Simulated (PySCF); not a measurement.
## NMR shielding calculation, with input and output: C4H6F2N (charge +1)

The run: NMR shielding calculation of C4H6F2N, charge +1, SMILES CC[N+]#CC(F)F. Method and program: GIAO PBE0/pcSseg-1 NMR shielding, non-relativistic, gas phase (PySCF 2.14.0).

The geometry comes from this level: GFN2-xTB, MD frame at 425 fs, 600 K. It belongs to a series of runs on one base structure; here: MD frame at 425 fs, 600 K. Figures and captions count atoms from 1; the log counts them from 0 in places.

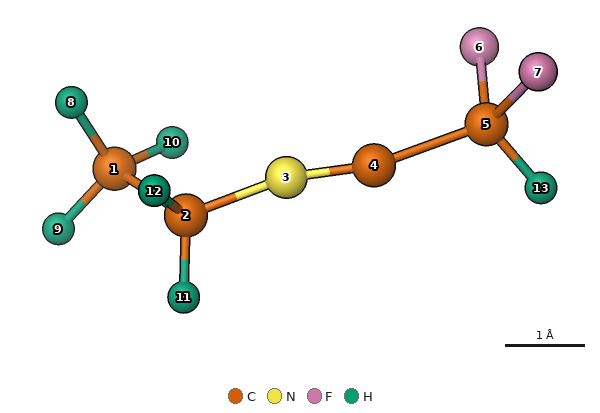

*The structure (ball-and-stick view, seen at a tilt; atoms are numbered from 1 in the order of the input).*

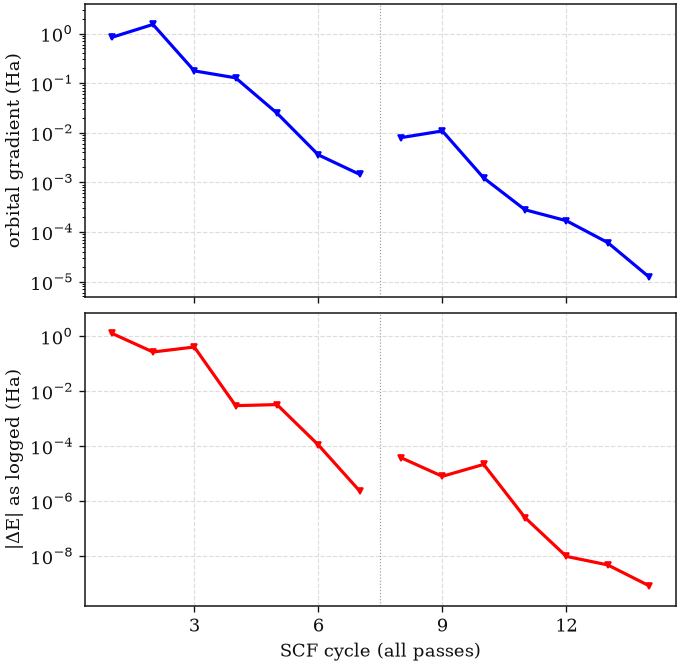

*Convergence of the self-consistent field: orbital gradient and size of the energy change against the SCF cycle. The dotted line marks the change from a coarse to the final integration grid.*

The first 7 cycles use a coarse grid, the final grid takes over at cycle 8, and the field converges after 14 cycles in all.

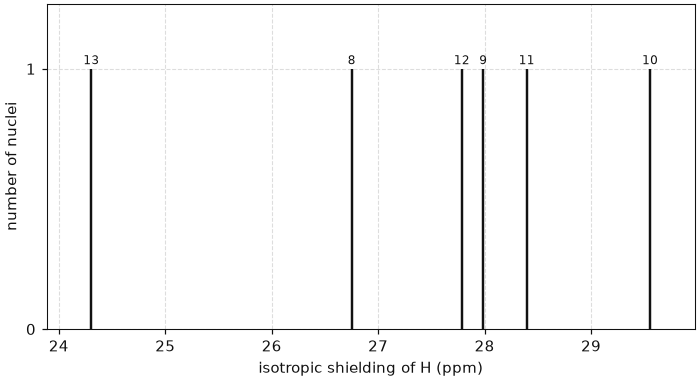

*Isotropic shieldings of the hydrogen nuclei in this fixed geometry, labelled by atom number; shielding grows to the right, so chemical shift grows to the left.*

The least shielded is H13 (24.3 ppm), the most shielded H10 (29.6 ppm).

The input that produced these results follows, with the program's output.

### Input file
```
{"job": {"kind": "nmr", "xc": "PBE0", "basis": "pcSseg-1", "pop": false}, "charge": 1, "multiplicity": 1}
C      1.542400    -0.740900     1.234500
C      0.650900     0.023900     0.197000
N     -0.710300    -0.064500     0.325600
C     -1.821300    -0.203200     0.188500
C     -3.273700    -0.671700     0.405100
F     -3.295600    -1.384400     1.578400
F     -4.261500     0.289700     0.636900
H      1.720100     0.114200     2.016000
H      2.500300    -1.119900     0.778600
H      0.881700    -1.539300     1.547200
H      0.976200    -0.211900    -0.765000
H      0.778200     1.084600     0.364400
H     -3.661400    -1.216400    -0.460500
```

The first line tells a small driver script what to run in PySCF; the rest is the geometry in Å.

Launch command:
```bash
OMP_NUM_THREADS=1 python <driver script> task.json out
```

### What the program printed
```
coarse grid: 11304 points
cycle   1  E = -409.4210166509  dE =  1.292e+00  |g| = 8.353e-01  |ddm| = 3.050e+00
cycle   2  E = -409.1537580790  dE =  2.673e-01  |g| = 1.526e+00  |ddm| = 1.467e+00
cycle   3  E = -409.5600167152  dE = -4.063e-01  |g| = 1.767e-01  |ddm| = 9.311e-01
cycle   4  E = -409.5629949159  dE = -2.978e-03  |g| = 1.279e-01  |ddm| = 1.469e-01
cycle   5  E = -409.5662527509  dE = -3.258e-03  |g| = 2.485e-02  |ddm| = 7.153e-02
cycle   6  E = -409.5663638959  dE = -1.111e-04  |g| = 3.585e-03  |ddm| = 1.738e-02
cycle   7  E = -409.5663662312  dE = -2.335e-06  |g| = 1.450e-03  |ddm| = 2.859e-03
final grid: 111264 points
cycle   8  E = -409.6211535114  dE = -3.812e-05  |g| = 7.969e-03  |ddm| = 2.126e-02
cycle   9  E = -409.6211455261  dE =  7.985e-06  |g| = 1.087e-02  |ddm| = 1.155e-02
cycle  10  E = -409.6211672033  dE = -2.168e-05  |g| = 1.227e-03  |ddm| = 6.281e-03
cycle  11  E = -409.6211674541  dE = -2.508e-07  |g| = 2.801e-04  |ddm| = 9.297e-04
cycle  12  E = -409.6211674638  dE = -9.739e-09  |g| = 1.685e-04  |ddm| = 2.178e-04
cycle  13  E = -409.6211674686  dE = -4.770e-09  |g| = 6.115e-05  |ddm| = 1.031e-04
cycle  14  E = -409.6211674694  dE = -8.330e-10  |g| = 1.238e-05  |ddm| = 4.305e-05
converged SCF energy = -409.6211674694

GIAO shielding tensors (ppm)
atom      isotropic    diamagn.    paramagn.     s11        s22        s33       span
  0 C      166.222     249.066     -82.844    148.769    169.497    180.400     31.631
  1 C      157.342     253.143     -95.800    120.077    157.757    194.193     74.116
  2 N       68.831     335.206    -266.375    -63.866    -43.017    313.376    377.242
  3 C       79.612     272.409    -192.797    -21.479     -6.937    267.252    288.731
  4 C       65.631     228.539    -162.908     43.499     62.417     90.978     47.479
  5 F      246.358     466.244    -219.886    100.135    306.337    332.604    232.469
  6 F      243.876     463.122    -219.246     76.240    324.628    330.760    254.520
  7 H       26.752      25.353       1.399     21.497     25.602     33.156     11.659
  8 H       27.988      26.195       1.793     23.869     25.218     34.877     11.009
  9 H       29.555      28.730       0.825     24.805     29.568     34.292      9.487
 10 H       28.396      32.248      -3.852     22.167     28.679     34.342     12.175
 11 H       27.787      31.101      -3.314     21.970     27.778     33.612     11.642
 12 H       24.306      23.118       1.188     21.244     23.988     27.686      6.442
```

### Results in brief

| quantity | value |
| --- | --- |
| outcome | converged |
| total energy | −409.621167 hartree |
| HOMO | −14.92 eV |
| LUMO | −7.62 eV |
| isotropic shielding, C | 65.6 to 166.2 ppm |
| isotropic shielding, N | 68.8 ppm |
| isotropic shielding, F | 243.9 to 246.4 ppm |
| isotropic shielding, H | 24.3 to 29.6 ppm |
| hardware | 1 CPU thread, shared host |
| wall time | 36 s |
| peak memory | 0.73 GiB |

Hardware: one thread of Intel Xeon at 2.5 GHz. The machine was shared with other jobs.
